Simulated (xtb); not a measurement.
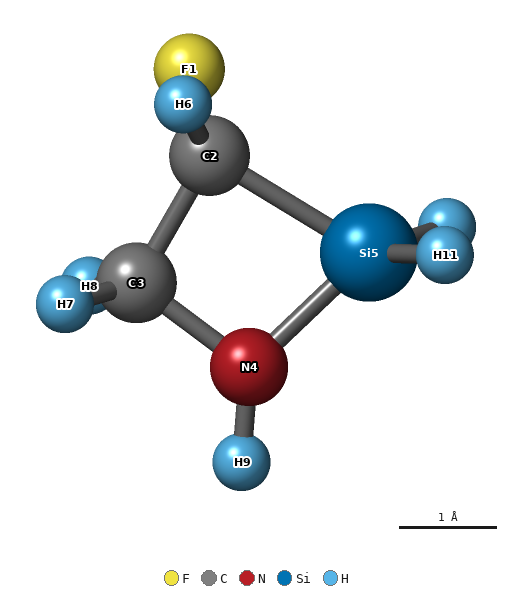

*The input geometry (ball-and-stick view, seen on its broad side; atoms are numbered from 1 in the order of the input).*

# C2H6FNSi: molecular dynamics (part 1 of 2)

System: C2H6FNSi.
Method: GFN2-xTB (xtb 6.7.1).

The geometry was optimised with GFN2-xTB.

**The program's output**
```
* xtb version 6.7.1
   ID    Z sym.   atoms
    1    9 f      1
    2    6 c      2, 3
    3    7 n      4
    4   14 si     5
    5    1 h      6-11

           -------------------------------------------------
          |                Calculation Setup                |
           -------------------------------------------------

          program call               : xtb coord --input detailed.inp --gfn 2 --md
          coordinate file            : coord
          omp threads                :                     1

molecular fragmentation (1/2 indicates fragments):
11111112112
# atoms in fragment 1/2:     9     2
 fragment masses (1/2) :       89.14        2.02
CMA distance (Bohr)    :   1.095
constraining FC (au)   :  0.0500

           -------------------------------------------------
          |                 G F N 2 - x T B                 |
           -------------------------------------------------

      * Hamiltonian:
        H0-scaling (s, p, d)           1.850000    2.230000    2.230000
        zeta-weighting                 0.500000
      * Dispersion:
        s8                             2.700000
        a1                             0.520000
        a2                             5.000000
        s9                             5.000000
      * Repulsion:
        kExp                           1.500000    1.000000
        rExp                           1.000000
      * Coulomb:
        alpha                          2.000000
        third order                    shell-resolved
        anisotropic                    true
        a3                             3.000000
        a5                             4.000000
        cn-shift                       1.200000
        cn-exp                         4.000000
        max-rad                        5.000000

          ...................................................
          :                      SETUP                      :
          :.................................................:
          :  # basis functions                  32          :
          :  # atomic orbitals                  31          :
          :  # shells                           17          :
          :  # electrons                        30          :
          :  max. iterations                   250          :
          :  Hamiltonian                  GFN2-xTB          :
          :  restarted?                      false          :
          :  GBSA solvation                  false          :
          :  PC potential                    false          :
          :  electronic temp.          300.0000000     K    :
          :  accuracy                    1.0000000          :
          :  -> integral cutoff          0.2500000E+02      :
          :  -> integral neglect         0.1000000E-07      :
          :  -> SCF convergence          0.1000000E-05 Eh   :
          :  -> wf. convergence          0.1000000E-03 e    :
          :  Broyden damping             0.4000000          :
          :  net charge                          0          :
          :  unpaired electrons                  0          :
          ...................................................

 iter      E             dE          RMSdq      gap      omega  full diag
   1    -16.8037426 -0.168037E+02  0.618E+00    4.80       0.0  T
   2    -16.8584157 -0.546730E-01  0.351E+00    4.06       1.0  T
   3    -16.8565288  0.188688E-02  0.234E+00    4.75       1.0  T
   4    -16.8626639 -0.613515E-02  0.861E-01    4.30       1.0  T
   5    -16.8628105 -0.146591E-03  0.513E-01    4.43       1.0  T
   6    -16.8632750 -0.464514E-03  0.175E-01    4.36       1.0  T
   7    -16.8633354 -0.603833E-04  0.633E-02    4.37       1.0  T
   8    -16.8633369 -0.142655E-05  0.228E-02    4.38       1.3  T
   9    -16.8633377 -0.895224E-06  0.986E-03    4.37       3.1  T
  10    -16.8633380 -0.265734E-06  0.192E-03    4.37      15.7  T
  11    -16.8633380 -0.684859E-08  0.484E-04    4.37      62.3  T
  12    -16.8633380 -0.996287E-10  0.134E-04    4.37     225.2  T

   *** convergence criteria satisfied after 12 iterations ***

         #    Occupation            Energy/Eh            Energy/eV
      -------------------------------------------------------------
         1        2.0000           -0.7872500             -21.4222
       ...           ...                  ...                  ...
         9        2.0000           -0.4883205             -13.2879
        10        2.0000           -0.4780817             -13.0093
        11        2.0000           -0.4588422             -12.4857
        12        2.0000           -0.4444564             -12.0943
        13        2.0000           -0.4270487             -11.6206
        14        2.0000           -0.3878349             -10.5535
        15        2.0000           -0.3769414             -10.2571 (HOMO)
        16                         -0.2161956              -5.8830 (LUMO)
        17                         -0.1765854              -4.8051
        18                         -0.1392402              -3.7889
        19                         -0.0714571              -1.9444
        20                         -0.0639718              -1.7408
       ...                                ...                  ...
        31                          0.7207498              19.6126
      -------------------------------------------------------------
                  HL-Gap            0.1607458 Eh            4.3741 eV
             Fermi-level           -0.2965685 Eh           -8.0700 eV

 SCC (total)                   0 d,  0 h,  0 min,  0.006 sec
 SCC setup                      ...        0 min,  0.000 sec (  1.517%)
 Dispersion                     ...        0 min,  0.000 sec (  0.834%)
 classical contributions        ...        0 min,  0.000 sec (  0.281%)
 integral evaluation            ...        0 min,  0.001 sec ( 15.172%)
 iterations                     ...        0 min,  0.003 sec ( 48.585%)
 molecular gradient             ...        0 min,  0.002 sec ( 31.645%)
 printout                       ...        0 min,  0.000 sec (  1.847%)

         :::::::::::::::::::::::::::::::::::::::::::::::::::::
         ::                     SUMMARY                     ::
         :::::::::::::::::::::::::::::::::::::::::::::::::::::
         :: total energy             -16.717804224467 Eh    ::
         :: gradient norm              0.000022929589 Eh/a0 ::
         :: HOMO-LUMO gap              4.374115917616 eV    ::
         ::.................................................::
         :: SCC energy               -16.863332972275 Eh    ::
         :: -> isotropic ES            0.036741638308 Eh    ::
         :: -> anisotropic ES          0.002914222218 Eh    ::
         :: -> anisotropic XC         -0.000919493067 Eh    ::
         :: -> dispersion             -0.006181081031 Eh    ::
         :: repulsion energy           0.145528747808 Eh    ::
         :: add. restraining           0.000000000000 Eh    ::
         :: total charge               0.000000000000 e     ::
         :::::::::::::::::::::::::::::::::::::::::::::::::::::

           -------------------------------------------------
          |                Property Printout                |
           -------------------------------------------------

    * Orbital Energies and Occupations

         #    Occupation            Energy/Eh            Energy/eV
      -------------------------------------------------------------
         1        2.0000           -0.7872500             -21.4222
       ...           ...                  ...                  ...
         3        2.0000           -0.6239592             -16.9788
         4        2.0000           -0.5925709             -16.1247
         5        2.0000           -0.5597976             -15.2329
         6        2.0000           -0.5318424             -14.4722
         7        2.0000           -0.5304206             -14.4335
         8        2.0000           -0.5048757             -13.7384
         9        2.0000           -0.4883205             -13.2879
        10        2.0000           -0.4780817             -13.0093
        11        2.0000           -0.4588422             -12.4857
        12        2.0000           -0.4444564             -12.0943
        13        2.0000           -0.4270487             -11.6206
        14        2.0000           -0.3878349             -10.5535
        15        2.0000           -0.3769414             -10.2571 (HOMO)
        16                         -0.2161956              -5.8830 (LUMO)
        17                         -0.1765854              -4.8051
        18                         -0.1392402              -3.7889
        19                         -0.0714571              -1.9444
        20                         -0.0639718              -1.7408
        21                          0.0525064               1.4288
        22                          0.0823350               2.2404
        23                          0.1077199               2.9312
        24                          0.1422083               3.8697
        25                          0.1737461               4.7279
        26                          0.1880190               5.1163
       ...                                ...                  ...
        31                          0.7207498              19.6126
      -------------------------------------------------------------
                  HL-Gap            0.1607458 Eh            4.3741 eV
             Fermi-level           -0.2965685 Eh           -8.0700 eV

     #   Z          covCN         q      C6AA      α(0)
     1   9 f        0.785    -0.277    12.066     4.103
     2   6 c        3.608     0.027    20.648     6.564
     3   6 c        4.104     0.006    20.393     6.414
     4   7 n        2.646    -0.325    28.363     7.910
     5  14 si       3.903     0.484    97.116    18.847
     6   1 h        0.924     0.016     2.801     2.617
     7   1 h        0.924     0.023     2.687     2.563
     8   1 h        0.924     0.035     2.518     2.482
     9   1 h        0.860     0.141     1.464     1.895
    10   1 h        0.919    -0.056     4.244     3.222
    11   1 h        0.919    -0.073     4.701     3.391

 Mol. C6AA /au·bohr⁶  :       1416.867881
 Mol. C8AA /au·bohr⁸  :      41963.497488
 Mol. α(0) /au        :         60.008393

Wiberg/Mayer (AO) data.
largest (>0.10) Wiberg bond orders for each atom

 ---------------------------------------------------------------------------
     #   Z sym  total        # sym  WBO       # sym  WBO       # sym  WBO
```

Cost: the xtb run behind this (11 atoms in its input) took 6.4 s (wall time) on one thread of Intel Xeon at 2.7 GHz. Launch command: `xtb coord --input detailed.inp --gfn 2 --md | tee coord.out`. The host was shared, so the time is rough.
